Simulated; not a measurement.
# Bands of Cl-SiSi-Cl chair monolayer along high-symmetry lines

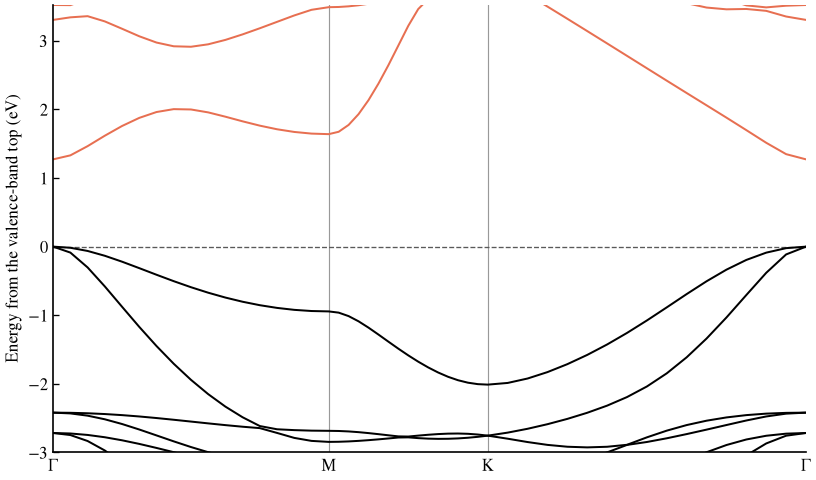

Cl-SiSi-Cl chair monolayer, a = 3.895 Å in the plane. These bands were computed with PBE (a plane-wave cutoff of 420 eV and 18 × 18 × 1 k-points). Zero is the top of the valence band.

Both band edges lie at Γ on this path. The gap is 1.27 eV and direct on this path, to within 0.01 eV. Gaps from PBE tend to fall short of measured ones, often by a third or more.

The run (SCF, bands and DOS, PBE-D3(BJ), SiCl, 4 atoms, k-mesh 18×18×1, cutoff 420 eV) took 18 s on 2 threads of Arm Neoverse V1, shared host.
